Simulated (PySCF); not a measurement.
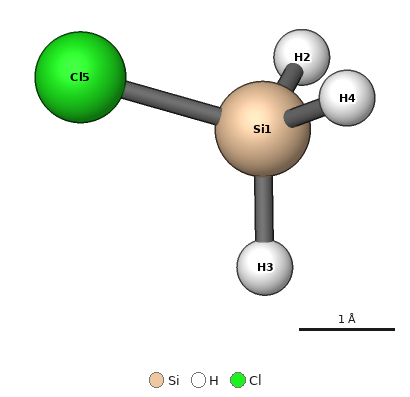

Fig. 1: The structure (ball-and-stick view, seen at a tilt; atoms are numbered from 1 in the order of the input). Bond lengths as drawn: Cl–Si 2.05 Å and H–Si 1.48 Å.

**SiH$_{3}$Cl: a changed input and its effect**

System: SiH$_{3}$Cl.
Method of run 1: RKS PBE-D4/def2-TZVPP, density fitting (PySCF 2.14.0).

The geometry comes from this level: PBE0-D4/def2-TZVP. Text and figures count atoms from 1; the logs count them from 0 in places.

Input, run 1:
```python
import json, numpy as np
from pyscf import gto, scf, dft, mp, cc
EV, BOHR = 27.211386245988, 0.529177210903
mol = gto.M(atom="""
Si -0.467058 0.804553 0.151420
H 0.734757 0.422921 0.927589
H -0.134861 0.929431 -1.286201
H -1.545504 -0.191117 0.347088
Cl -1.130528 2.626674 0.828473
""", basis="def2-tzvpp", charge=0, spin=0, max_memory=7225, verbose=0)
def mean_field(mol, dm=None):
    mf = dft.RKS(mol, xc="pbe").density_fit()
    mf.conv_tol = 1e-9; mf.grids.level = 4
    mf.kernel(dm0=dm)
    if not mf.converged: mf = mf.newton().run(mf.mo_coeff, mf.mo_occ)
    assert mf.converged
    return mf
def d4(mol):
    from pyscf.dispersion.dftd4 import DFTD4Dispersion
    real = gto.M(atom=[(mol.atom_pure_symbol(i), mol.atom_coord(i)) for i in range(5)], unit='B', charge=mol.charge, spin=None, basis='def2-svp', verbose=0)
    r = DFTD4Dispersion(real, xc="pbe", atm=True).get_dispersion(grad=True); return r["energy"], r["gradient"]
def energy_and_gradient(mol, dm=None):
    mf = mean_field(mol, dm); e, g = d4(mol)
    return mf, (mf.e_tot + e) * EV, (mf.nuc_grad_method().kernel()[:5] + g) * EV / BOHR
out = {}
mf = mean_field(mol); e = d4(mol)[0]
out.update(energy=(mf.e_tot + e) * EV, converged=True, dispersion=e * EV)
out['s2'] = mf.spin_square()[0]; out['nelec'] = mol.nelec
print(f"Total energy {out['energy']:.6f} eV, <S^2> {out['s2']:.4f}")
json.dump(out, open("out.json", "w"), default=float)
```

Command:
```bash
OMP_NUM_THREADS=4 python run.py
```

Hardware: 4 threads of Oxide Virtual Turin-like, 27 GiB of memory available, shared host.

Output (run 1):
```
Total energy -20441.505352 eV, <S^2> 0.0000
```

The input of run 2 differs as follows (lines with − go, lines with + come):
```diff
-    mf = dft.RKS(mol, xc="pbe").density_fit()
+    mf = dft.RKS(mol, xc="pbe0").density_fit()
-    r = DFTD4Dispersion(real, xc="pbe", atm=True).get_dispersion(grad=True); return r["energy"], r["gradient"]
+    r = DFTD4Dispersion(real, xc="pbe0", atm=True).get_dispersion(grad=True); return r["energy"], r["gradient"]
```

How does run 2 compare with run 1?

The total energies belong to different models, so their difference says nothing on which is more stable or more accurate. The functional changes from PBE to PBE0.

Output (run 2):
```
Total energy -20443.411491 eV, <S^2> 0.0000
```

The two runs side by side:

```tsv
quantity	run 1	run 2
outcome	converged	converged
total energy (hartree)	−751.211466	−751.281515
basis functions	126	126
wall time (shared host)	3 s	2.8 s
```
